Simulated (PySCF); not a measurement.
# doublet CH2S+ at 6 levels

Wanted: a comparison of 6 runs (UM06-2X/STO-3G, UPBE0/STO-3G, NEVPT2(3,3)/STO-3G, UCISD/STO-3G, ROCCSD(T)/STO-3G, FCI/STO-3G) of doublet CH2S+. 

The calculation is run with PySCF 2.14.0.

15 further runs of the same task are left out: 7 that didn't finish, 8 set aside as unsound or not needed.

### 1 Starting point

CH2S+: 4 atoms, total charge +1, spin state doublet. As SMILES of the parent species, `C=S`. The shape is that of a PBE0-D4/def2-TZVP optimisation. That shape belongs to the parent species and isn't relaxed for this state.

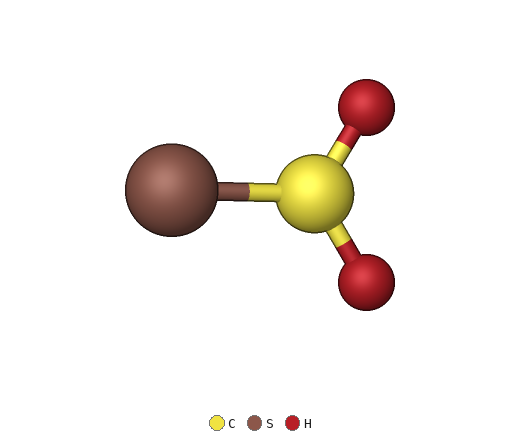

The structure, seen from a chosen angle (carbon yellow, sulfur brown, hydrogen red).

### 2 The energy at UM06-2X/STO-3G (run 1)

Contents of calc.py:

```python
from pyscf import gto, dft

mol = gto.Mole()
mol.atom = '''
C   -0.096100  -0.033540  -0.040190
S    1.308390   0.456540   0.547110
H   -0.972060  -0.177290   0.593080
H   -0.240220  -0.245710  -1.100000
'''
mol.max_memory = 1860
mol.spin = 1
mol.verbose = 3
mol.basis = 'sto-3g'
mol.charge = 1
mol.build()

mf = dft.UKS(mol, xc='m06-2x')
mf.grids.level = 5
mf.conv_tol = 1e-10
mf.kernel()
if not mf.converged:
    mf = mf.newton().run(mf.mo_coeff, mf.mo_occ)

e_final = mf.e_tot
print('E(%s) = %.9f' % ('M06-2X', e_final))
```

The run is started by

```console
$ OMP_NUM_THREADS=1 python calc.py
```

Output:

```text
WARN: HOMO -0.209131388075212 >= LUMO -0.209131388075211

converged SCF energy = -432.307386925899  <S^2> = 0.77764164  2S+1 = 2.0274532
E(M06-2X) = -432.307386926
```

It took 4.5 s on 1 thread of Arm Neoverse V2, shared host; peak memory 0.2 GiB.

### 3 The energy at UPBE0/STO-3G (run 2)

Contents of run.py:

```python
from pyscf import gto, dft

mol = gto.Mole()
mol.atom = '''
C       -0.096100      -0.033540      -0.040190
S        1.308390       0.456540       0.547110
H       -0.972060      -0.177290       0.593080
H       -0.240220      -0.245710      -1.100000
'''
mol.max_memory = 1860
mol.charge = 1
mol.verbose = 3
mol.basis = 'sto-3g'
mol.spin = 1
mol.build()

mf = dft.UKS(mol)
mf.xc = 'pbe0'
mf.conv_tol = 1e-10
mf.grids.level = 5
mf.kernel()
if not mf.converged:
    mf = mf.newton().run(mf.mo_coeff, mf.mo_occ)

energy = mf.e_tot
print('E = %.10f Eh' % energy)
```

The run is started by

```console
$ OMP_NUM_THREADS=1 python run.py
```

Output:

```text
WARN: HOMO -0.206970172174736 >= LUMO -0.206970172174735

converged SCF energy = -432.129596178017  <S^2> = 0.77940612  2S+1 = 2.0291931
E = -432.1295961780 Eh
```

Run time: 2.9 s. Hardware: 1 thread of Arm Neoverse V2, shared host; peak memory 0.19 GiB.

Runs 3 to 5 aren't shown in full; the table further down has their settings and results.

### 4 A single-point energy at FCI/STO-3G (run 6)

Contents of geometry.xyz:

```xyz
4

C     -0.096100    -0.033540    -0.040190
S      1.308390     0.456540     0.547110
H     -0.972060    -0.177290     0.593080
H     -0.240220    -0.245710    -1.100000
```

Contents of run.py:

```python
from pyscf import gto, mcscf

mol = gto.Mole()
mol.atom = 'geometry.xyz'
mol.spin = 1
mol.basis = 'sto-3g'
mol.max_memory = 1860
mol.verbose = 3
mol.charge = 1
mol.build()

mf = mol.ROHF()
mf.conv_tol = 1e-10
mf.kernel()
if not mf.converged:
    mf = mf.newton().run(mf.mo_coeff, mf.mo_occ)

cas = mcscf.CASCI(mf, mf.mo_coeff.shape[-1] - 6, (mol.nelec[0] - 6, mol.nelec[1] - 6))  # full CI above the frozen core
cas.fix_spin_(ss=0.75)
cas.kernel()
e_tot = cas.e_tot
print('E = %.10f Eh' % e_tot)
```

The run is started by

```console
$ OMP_NUM_THREADS=1 python run.py
```

Output:

```text
converged SCF energy = -431.466414815379
CASCI E = -431.591322487888  E(CI) = -30.9841875923595  S^2 = 0.7500000
E = -431.5913224879 Eh
```

Run time: 1.2 s. Hardware: 1 thread of Arm Neoverse V2, shared host; peak memory 0.13 GiB.

### 5 All runs side by side

```
run               level  integration grid      active selection  energy (Eh)   ⟨S²⟩  wall time
  1      UM06-2X/STO-3G                 5                     –  -432.307387  0.778      4.5 s
  2        UPBE0/STO-3G                 5                     –  -432.129596  0.779      2.9 s
  3  NEVPT2(3,3)/STO-3G                 –  mp2 natural orbitals  -431.573083      –      0.7 s
  4        UCISD/STO-3G                 –                     –  -431.578826  1.209     0.85 s
  5    ROCCSD(T)/STO-3G                 –                     –  -431.590683  0.750     0.74 s
  6          FCI/STO-3G                 –                     –  -431.591322      –      1.2 s
```

### 6 What came out

| quantity | value |
| --- | --- |
| run 6: total energy | -431.59132 Eh |
| run 6: correlation energy (6 core orbitals frozen) | -124.9 mEh |

Against full CI in this basis: UCISD +12.5 mEh; ROCCSD(T) +0.6 mEh. Totals of different functionals can't be ranked against each other. In runs 1, 2, 3, 4, 5, 6 the basis is minimal, so the values are rough. Spin contamination of the reference: run 4 ⟨S²⟩ = 1.21. All runs together took 11 s, the longest 4.5 s.
